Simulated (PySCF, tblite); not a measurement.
# C₆H₄F₂: deprotonation, NMR shifts

What do calculations give for the deprotonation, NMR shifts of C₆H₄F₂ (`Fc1ccc(F)cc1`)?

Computed with tblite 0.8.0 and PySCF 2.14.0 and routines of our own; the level stands in each step. Atoms count from 0.

## (1) The starting structure

12 atoms, charge 0, multiplicity 1; geometry from: start built from the parent or by distance geometry.

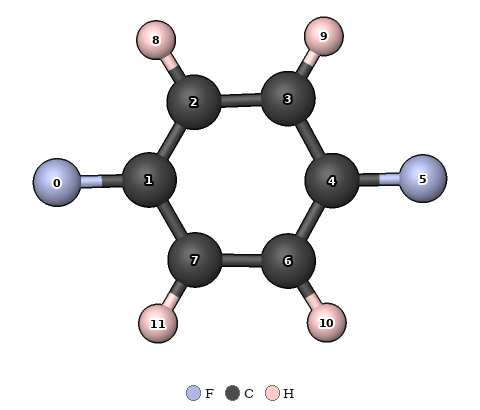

The starting geometry (fluorine light blue, carbon dark grey, hydrogen pink).

## (2) Relaxing the molecule with GFN2-xTB

What the job is given:

```
{"job": {"kind": "relax", "xc": "GFN2-xTB", "basis": "xTB"}, "charge": 0, "multiplicity": 1}
F      2.753200     0.194400    -0.133000
C      1.374200     0.121200    -0.087600
C      0.608700     1.227700    -0.021300
C     -0.799200     1.169500     0.019700
C     -1.365300    -0.113000     0.074900
F     -2.723900    -0.193300     0.117800
C     -0.612200    -1.262400     0.014400
C      0.780000    -1.133500    -0.034000
H      1.104600     2.204800    -0.046800
H     -1.410200     2.055200     0.076300
H     -1.116300    -2.232000     0.039300
H      1.409000    -2.039900    -0.071800
```

Run with:

```console
OMP_NUM_THREADS=1 python redox_run.py task.json out
```

This one command runs all jobs of the session in turn.

What it wrote:

```text
step      E/eV     max force
  0    -662.12162    2.654
  1    -662.21026    1.354
  2    -662.24686    0.550
  3    -662.26478    0.333
  4    -662.27089    0.237
  5    -662.27201    0.080
  6    -662.27241    0.052
  7    -662.27283    0.064
  8    -662.27296    0.040
  9    -662.27299    0.011
 10    -662.27300    0.010
```

Step by step:

| step | energy from step 0 (eV) | largest force (eV/Å) |
| --- | --- | --- |
| 0 | 0.0000 | 2.6537 |
| 1 | -0.0886 | 1.3536 |
| 2 | -0.1252 | 0.5505 |
| 3 | -0.1432 | 0.3333 |
| 4 | -0.1493 | 0.2370 |
| 5 | -0.1504 | 0.0798 |
| 6 | -0.1508 | 0.0518 |
| 7 | -0.1512 | 0.0644 |
| 8 | -0.1513 | 0.0397 |
| 9 | -0.1514 | 0.0107 |
| 10 | -0.1514 | 0.0100 |

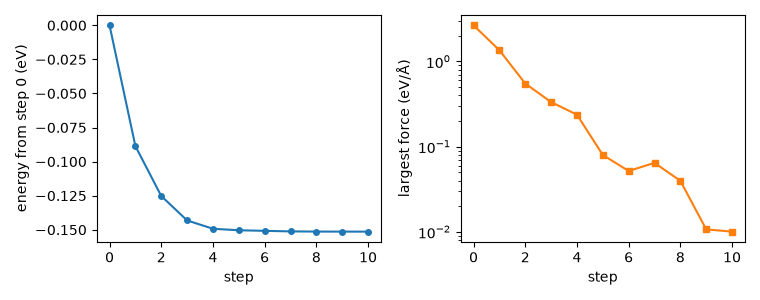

Energy and largest force along the relaxation.

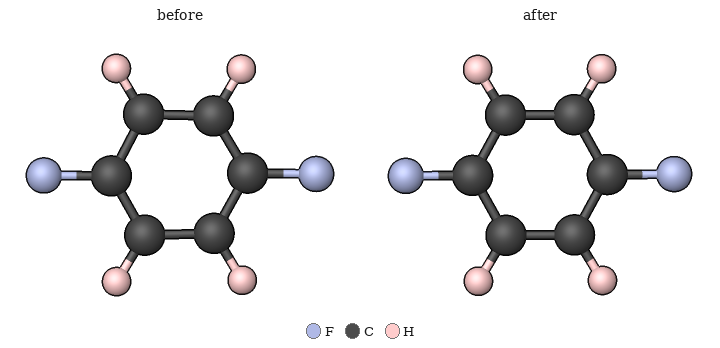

Before and after, at one scale.

Distances of close pairs at the start and the end, largest changes first:

| bond | before (Å) | after (Å) | change (Å) |
| --- | --- | --- | --- |
| C1–C2 | 1.347 | 1.384 | +0.037 |
| F0–C1 | 1.382 | 1.347 | -0.034 |
| C2–C3 | 1.410 | 1.383 | -0.027 |
| C7–H11 | 1.104 | 1.078 | -0.026 |
| C3–C4 | 1.403 | 1.384 | -0.019 |
| C2–H8 | 1.096 | 1.078 | -0.018 |
| C6–C7 | 1.399 | 1.383 | -0.016 |
| C6–H10 | 1.093 | 1.078 | -0.015 |

The end geometry stands in the next job.

## (3) Harmonic vibrations with GFN2-xTB

What the job is given:

```
{"job": {"kind": "ir", "xc": "GFN2-xTB", "basis": "xTB"}, "charge": 0, "multiplicity": 1}
F      2.697399     0.193925    -0.133380
C      1.355039     0.097049    -0.069419
C      0.602598     1.257813    -0.029298
C     -0.775478     1.159365     0.035945
C     -1.355142    -0.097394     0.057933
F     -2.697608    -0.194468     0.120102
C     -0.602356    -1.258198     0.019347
C      0.775767    -1.159632    -0.043902
H      1.095072     2.216794    -0.048155
H     -1.397326     2.039388     0.070963
H     -1.094643    -2.217136     0.040356
H      1.399075    -2.038876    -0.072545
```

What it wrote:

```text
mode    cm-1     km/mol
  1     147.4      7.33
  2     327.2     13.68
  3     365.1      0.00
  4     384.5      0.00
  5     408.5      0.00
  6     418.9      0.00
  7     483.7      0.00
  8     609.7      0.00
  9     656.9      0.00
 10     720.6     64.67
 11     817.4     78.68
 12     865.7      0.00
 13     870.1      0.00
 14     902.7      0.00
 15     917.0      0.00
 16    1012.9     21.57
 17    1105.8      2.00
 18    1153.0      0.00
 19    1171.7    204.94
 20    1240.1      0.00
 21    1269.9      0.00
 22    1325.0      0.00
 23    1416.2      8.63
 24    1476.5    236.29
 25    1594.6      0.00
 26    1602.4      0.00
 27    3110.4      0.19
 28    3111.7      8.12
 29    3119.7     10.54
 30    3120.7      0.31
ZPE 213.688  H(298)-E 232.473  G(298)-E 137.475 kJ/mol  S 318.63 J/(mol K)
```

The strongest bands and the atoms that carry them (share of the mass-weighted mode):

| cm⁻¹ | km/mol | atoms |
| --- | --- | --- |
| 327 | 13.7 | F5 33 %, F0 33 % |
| 721 | 64.7 | F5 24 %, F0 24 %, C7 11 %, C2 11 % |
| 817 | 78.7 | H10 16 %, H9 16 %, H11 16 %, H8 16 % |
| 1013 | 21.6 | C2 15 %, C6 15 %, C7 15 %, C3 15 % |
| 1172 | 204.9 | C4 21 %, C1 21 % |
| 1416 | 8.6 | C4 15 %, C1 15 %, C7 14 %, C3 14 % |
| 1476 | 236.3 | C4 17 %, C1 17 %, C6 11 %, C2 11 % |
| 3120 | 10.5 | H9 33 %, H8 28 %, H10 16 %, H11 15 % |

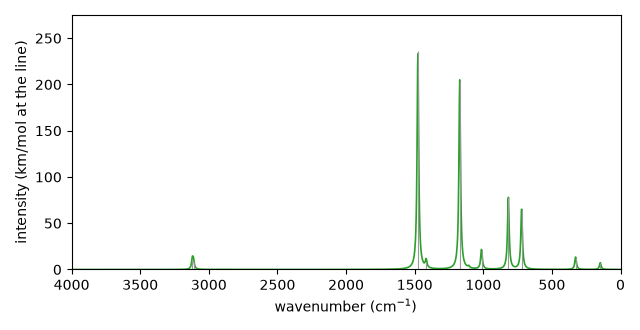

The infrared spectrum from these modes, unscaled. Lines are broadened to a width of 14 cm⁻¹ (Lorentzian).

## (4) Relaxing the molecule at PBE0-D3(BJ)/ma-def2-SVP

Settings changed since step 3:

```diff
@@ -1,2 +1,2 @@
-{"job": {"kind": "ir", "xc": "GFN2-xTB", "basis": "xTB"}, "charge": 0, "multiplicity": 1}
+{"job": {"xc": "PBE0", "basis": "ma-def2-SVP", "d3": "d3bj", "grid": 1, "kind": "geom"}, "charge": 0, "multiplicity": 1}
 F      2.697399     0.193925    -0.133380
```

What it wrote:

```text
step   0  E = -429.96708836  max force = 0.012579
step   1  E = -429.96800331  max force = 0.001266
step   2  E = -429.96802259  max force = 0.000393
step   3  E = -429.96800654  max force = 0.000954
step   4  E = -429.96802649  max force = 0.000307
optimisation converged
```

Run time: 46 s. Hardware: 1 thread of Arm Neoverse V1, shared host; peak memory 0.67 GiB.

Relaxation path:

| step | energy from step 0 (eV) | largest force component (eV/Å) |
| --- | --- | --- |
| 0 | 0.0000 | 0.6468 |
| 1 | -0.0249 | 0.0651 |
| 2 | -0.0254 | 0.0202 |
| 3 | -0.0250 | 0.0491 |
| 4 | -0.0255 | 0.0158 |

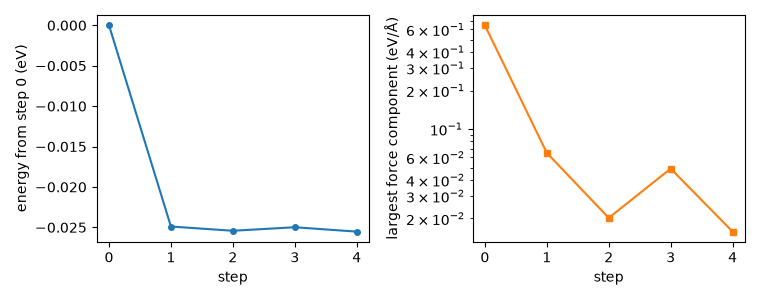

Energy and largest force along the relaxation.

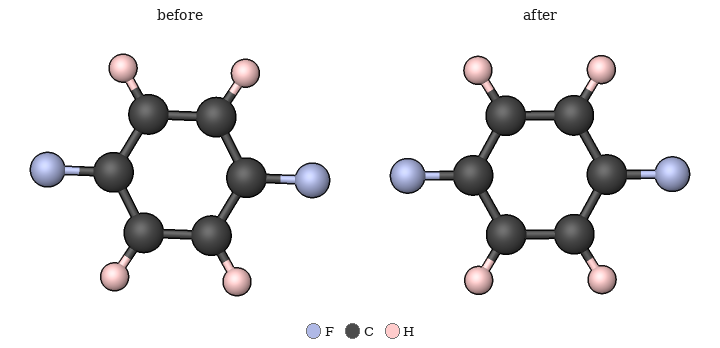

Before and after, at one scale.

Distances of close pairs at the start and the end, largest changes first:

| bond | before (Å) | after (Å) | change (Å) |
| --- | --- | --- | --- |
| C3–H9 | 1.078 | 1.091 | +0.013 |
| C6–H10 | 1.078 | 1.091 | +0.013 |
| C7–H11 | 1.078 | 1.091 | +0.013 |
| C2–H8 | 1.078 | 1.091 | +0.013 |
| C6–C7 | 1.383 | 1.394 | +0.011 |
| C2–C3 | 1.383 | 1.394 | +0.011 |
| C4–F5 | 1.347 | 1.338 | -0.009 |
| F0–C1 | 1.347 | 1.338 | -0.009 |

The next job starts from the end point, and lists it.

| at the end point | value |
| --- | --- |
| point group (found at 0.08 Å tolerance) | D2h |
| rotational constants (GHz, main isotopes) | 5.649, 1.429, 1.140 |
| dipole moment (D) | 0.00 |

## (5) Harmonic vibrations (C₆H₄F₂): PBE0-D3(BJ)/ma-def2-SVP

What the job is given:

```
{"job": {"xc": "PBE0", "basis": "ma-def2-SVP", "d3": "d3bj", "grid": 2, "kind": "hessian"}, "charge": 0, "multiplicity": 1}
F      2.670241     0.314676    -0.338484
C      1.351464     0.159027    -0.174888
C      0.548252     1.287502    -0.063367
C     -0.825244     1.125911     0.110149
C     -1.351000    -0.159265     0.166304
F     -2.669815    -0.314954     0.329548
C     -0.547782    -1.287741     0.054831
C      0.825714    -1.126157    -0.118642
H      1.000425     2.279195    -0.114014
H     -1.489558     1.986643     0.201448
H     -0.999992    -2.279429     0.105241
H      1.489977    -1.986902    -0.210203
```

What it wrote:

```text
coarse grid: 11168 points
cycle   1  E = -429.8556076372  dE =  1.347e+00  |g| = 5.263e-01  |ddm| = 8.303e+00
cycle   2  E = -429.8312257372  dE =  2.438e-02  |g| = 6.663e-01  |ddm| = 2.349e+00
cycle   3  E = -429.9066974547  dE = -7.547e-02  |g| = 7.002e-02  |ddm| = 1.162e+00
cycle   4  E = -429.9075222776  dE = -8.248e-04  |g| = 2.742e-02  |ddm| = 1.587e-01
cycle   5  E = -429.9076896006  dE = -1.673e-04  |g| = 7.365e-03  |ddm| = 7.271e-02
cycle   6  E = -429.9077010010  dE = -1.140e-05  |g| = 2.324e-03  |ddm| = 1.572e-02
cycle   7  E = -429.9077021929  dE = -1.192e-06  |g| = 1.216e-04  |ddm| = 5.571e-03
final grid: 111944 points
cycle   8  E = -429.9679947055  dE = -2.597e-05  |g| = 7.309e-03  |ddm| = 1.701e-01
cycle   9  E = -429.9679847617  dE =  9.944e-06  |g| = 1.059e-02  |ddm| = 3.444e-02
cycle  10  E = -429.9680069040  dE = -2.214e-05  |g| = 9.731e-04  |ddm| = 1.979e-02
cycle  11  E = -429.9680070976  dE = -1.936e-07  |g| = 1.258e-04  |ddm| = 1.624e-03
cycle  12  E = -429.9680071006  dE = -2.995e-09  |g| = 2.196e-05  |ddm| = 5.323e-04
cycle  13  E = -429.9680071007  dE = -7.435e-11  |g| = 1.314e-05  |ddm| = 9.259e-05
cycle  14  E = -429.9680071007  dE = -4.172e-11  |g| = 1.807e-06  |ddm| = 2.368e-05
converged SCF energy = -429.9680071007

mode    cm-1
  1     161.3
  2     356.4
  3     380.9
  4     435.9
  5     453.2
  6     457.3
  7     525.4
  8     646.4
  9     681.0
 10     757.5
 11     816.2
 12     848.8
 13     882.8
 14     914.5
 15     965.4
 16    1022.4
 17    1096.0
 18    1144.7
 19    1245.0
 20    1282.8
 21    1315.6
 22    1389.4
 23    1462.7
 24    1561.5
 25    1688.6
 26    1696.6
 27    3230.3
 28    3233.2
 29    3243.0
 30    3243.4
ZPE 222.135  H(298)-E 240.148  G(298)-E 146.498 kJ/mol  S 314.10 J/(mol K)
```

Run time: 8 min. Hardware: 1 thread of Arm Neoverse V1, shared host; peak memory 2.3 GiB.

Zero-point energy 222.13 kJ/mol (xTB gave 213.69).

## (6) Single point (C6H4F2): wB97X-D3(BJ)/ma-def2-TZVP

Geometry: PBE0-D3(BJ)/ma-def2-SVP.

Settings changed since step 5:

```diff
@@ -1,2 +1,2 @@
-{"job": {"xc": "PBE0", "basis": "ma-def2-SVP", "d3": "d3bj", "grid": 2, "kind": "hessian"}, "charge": 0, "multiplicity": 1}
+{"job": {"kind": "sp", "xc": "wB97X", "basis": "ma-def2-TZVP", "d3": "d3bj", "grid": 2}, "charge": 0, "multiplicity": 1}
 F      2.670241     0.314676    -0.338484
```

What it wrote:

```text
coarse grid: 11168 points
cycle   1  E = -430.9389064865  dE =  1.795e+00  |g| = 6.717e-01  |ddm| = 3.413e+00
cycle   2  E = -430.9522409963  dE = -1.333e-02  |g| = 7.093e-01  |ddm| = 1.015e+00
cycle   3  E = -431.0223245563  dE = -7.008e-02  |g| = 6.353e-02  |ddm| = 4.362e-01
cycle   4  E = -431.0230270491  dE = -7.025e-04  |g| = 2.527e-02  |ddm| = 1.205e-01
cycle   5  E = -431.0231623495  dE = -1.353e-04  |g| = 8.438e-03  |ddm| = 3.695e-02
cycle   6  E = -431.0231781097  dE = -1.576e-05  |g| = 8.711e-04  |ddm| = 8.772e-03
cycle   7  E = -431.0231785281  dE = -4.184e-07  |g| = 3.227e-04  |ddm| = 3.495e-03
final grid: 111944 points
cycle   8  E = -431.0116924166  dE = -7.097e-05  |g| = 5.770e-03  |ddm| = 1.031e-01
cycle   9  E = -431.0116931914  dE = -7.748e-07  |g| = 5.331e-03  |ddm| = 9.028e-03
cycle  10  E = -431.0116966622  dE = -3.471e-06  |g| = 6.108e-04  |ddm| = 2.603e-03
cycle  11  E = -431.0116967214  dE = -5.915e-08  |g| = 1.905e-04  |ddm| = 7.996e-04
cycle  12  E = -431.0116967308  dE = -9.413e-09  |g| = 1.887e-05  |ddm| = 2.711e-04
converged SCF energy = -431.0116967308
```

Run time: 26 s. Hardware: 1 thread of Arm Neoverse V1, shared host; peak memory 1.2 GiB.

Orbitals, density, ELF and potential are computed afterwards from the orbital file.

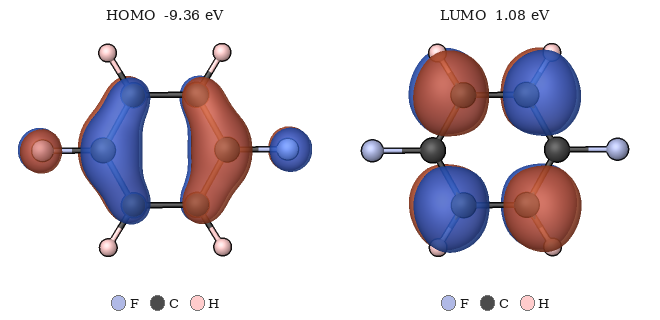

wB97X/ma-def2-TZVP orbitals near the gap, drawn at the value that encloses 70 % of each; the two colours are the two signs.

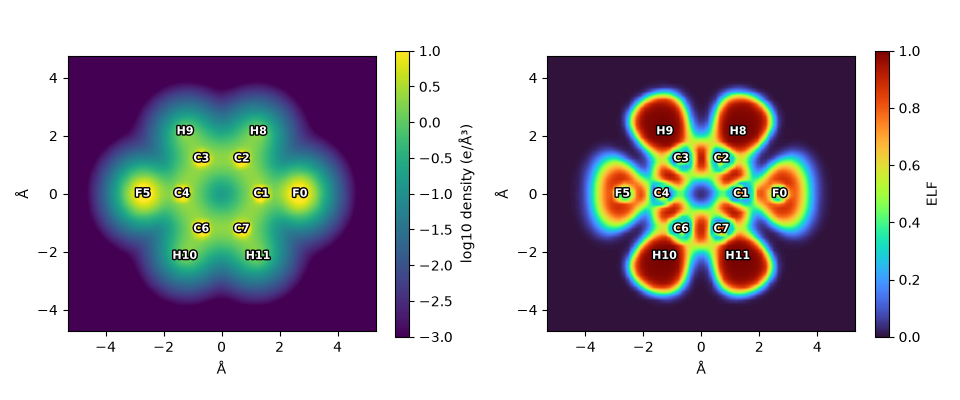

Density (left) and ELF (right) in a plane through or near 12 of the atoms.

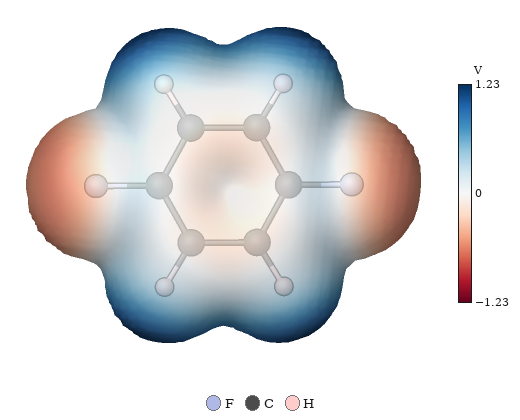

Electrostatic potential on the surface of density 0.002 e/bohr³; red is low, blue high. It runs from -0.63 V near F5 to 1.23 V near H8.

(Continued in part 2 of 3.)
